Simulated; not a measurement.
C₂H₈AlN

```xyz
12

Al   -1.0492    1.2435    0.6933
N     0.1382   -0.0897   -0.2725
C     0.6752   -1.1881    0.5035
C     0.4099    0.0166   -1.5009
H    -1.3780    2.2259   -0.5334
H    -2.2113    0.2598    1.1993
H    -0.0254    1.7605    1.8153
H     1.3011   -1.8485   -0.1014
H     1.2551   -0.7765    1.3315
H    -0.1572   -1.7492    0.9320
H    -0.0079    0.8515   -2.0566
H     1.0496   -0.7059   -2.0102
```

The product side of a reaction path; geometry: PBE0-D4/def2-TZVP.

All numbers below come from RKS PBE0-D4/def2-TZVPP.

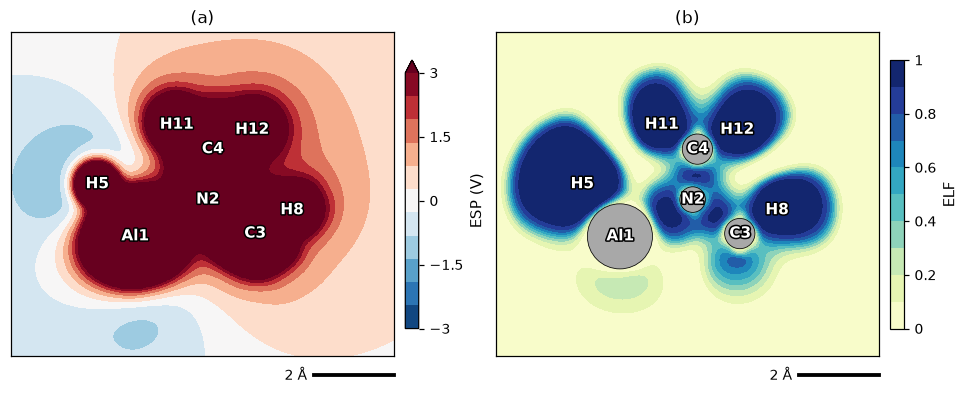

Figure 1. (a) electrostatic potential; (b) ELF on the plane of atoms Al1, N2 and C3. Grey discs cover the atomic cores in the ELF map.

**Read the bonding off the picture.**

The plane passes through Al, N, C and H nuclei. C–N (1.26 Å): the ELF peaks at about 0.90 between the atoms; a multiple bond. Al–N (2.03 Å): the ELF peaks at about 0.95 in the valence shell of N, 0.7 Å from its nucleus, and is about 0.75 at the midpoint. C–H (1.09 Å): the ELF climbs to about 1 towards the hydrogen, as it does in any bond to H (an ordinary covalent bond to hydrogen). C–N (1.45 Å): the ELF peaks at about 0.95 between the atoms, as expected for localised, covalent bonding. Al–H (1.61 Å): the ELF climbs to about 1 towards the hydrogen. In this plane, outside the dense part of the molecule, the potential is most negative (−1.2 V) near H5.

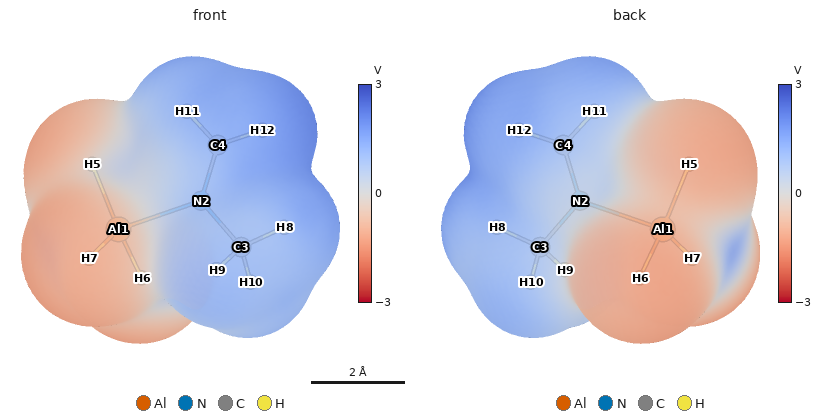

Figure 2. The electrostatic potential painted on the density surface at 0.002 e/bohr³, seen from the front and from behind; red is negative and blue positive.

**Where is the surface potential most negative and most positive?**

The most negative region (about −1.3 V, or −30 kcal/mol for a unit charge) lies over H6 and H7, the most positive (about +2.0 V, or +46 kcal/mol for a unit charge) over H12.

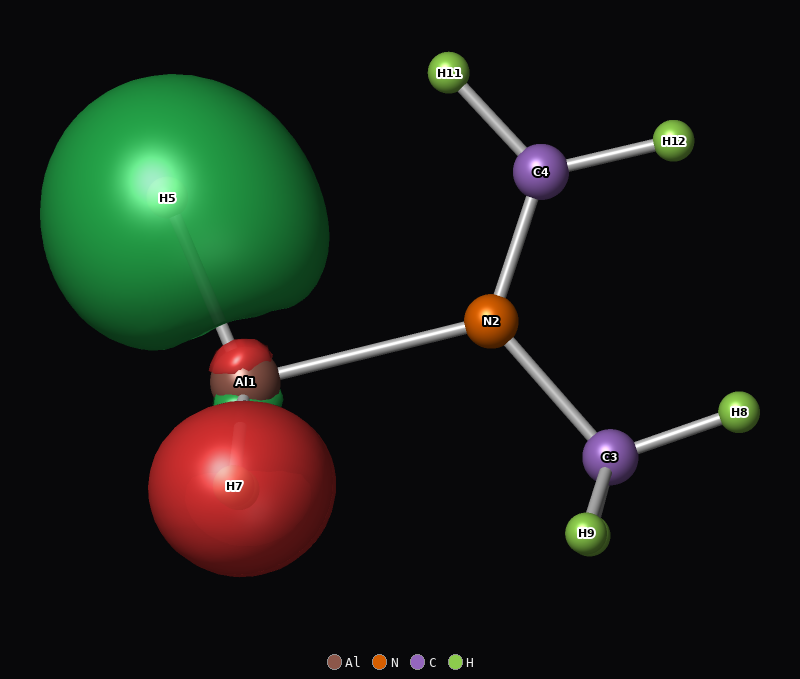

Figure 3. The HOMO−1 at ±0.15 Å⁻³ᐟ² (green and red are the two phases), seen at a tilt.

**Where does this orbital lie, and at what energy?**

Its weight (Hirshfeld) is mainly on H5 (about 40 %), Al1 (about 35 %), H6 (about 10 %) and H7 (about 10 %). Its energy is −7.38 eV.

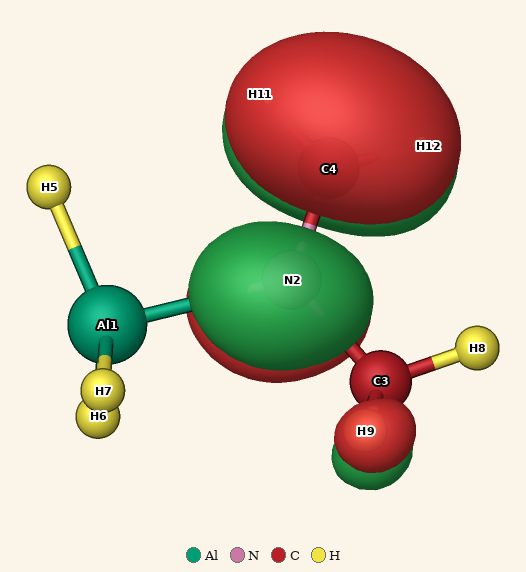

Figure 4. The LUMO at ±0.1 Å⁻³ᐟ² (green and red are the two phases), seen across its widest extent.

**What is the character of this orbital?**

It lies mainly on C4 (about 45 %), N2 (about 30 %) and H12 (about 5 %); π-antibonding (π*) across C4–N2. Its energy is −1.93 eV.

A run of the PBE0-D4/def2-TZVPP calculation behind this (12 atoms in its input) took 2.1 s on 4 threads of Arm Neoverse V2. Command: `dft run in.yaml --threads 4 --pin off --events-out ev --progress --plain --max-ram 9574MiB`. The host was shared, and the program was a development build.
